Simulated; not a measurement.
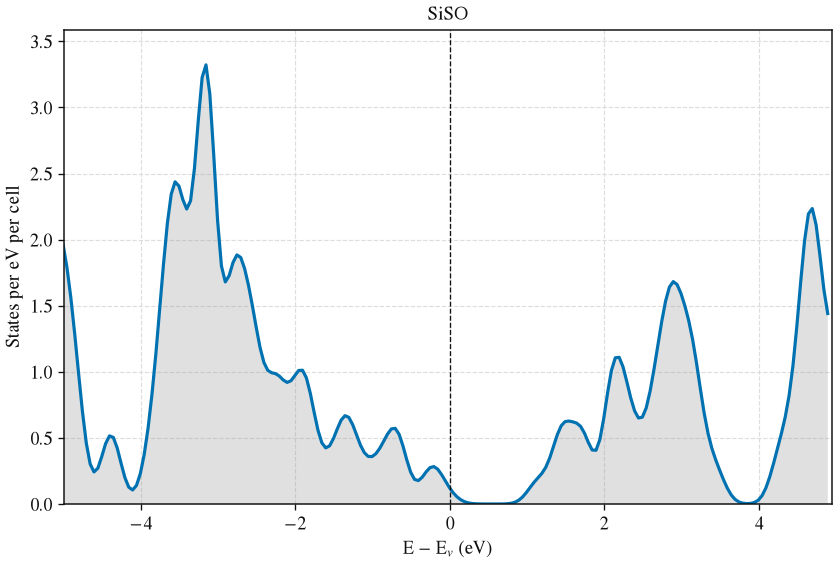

Density of states. Energies are counted from the top of the valence band. The curve is built from the levels of the k mesh with Gaussians 0.3 eV wide, which also blur the band edges.

The material is SiSO (slab), 3 atoms in the cell, 2H monolayer (Janus) type, uniaxial (y) strain −1.0%.

DFT, PBE, plane waves, PAW, no spin polarisation, 12×12×1 k mesh, 420 eV cutoff.

Metal or insulator, going by the density of states?

There is a gap; over the k points computed it is 1.09 eV (direct among those points).

Where is the tallest peak of the filled states in the window?

Within the window shown, the tallest peak of the filled states lies 3.2 eV under the valence-band top, at about 3.3 states per eV and cell.

The atoms aren't at rest in this cell (largest force 0.4 eV/Å), so the relaxed material can differ.

Timing: the PBE single point behind this (3 atoms in its input) needed 8.2 s of wall time on 4 threads of AMD EPYC (Zen 3). The host was shared, and the program was a development build.
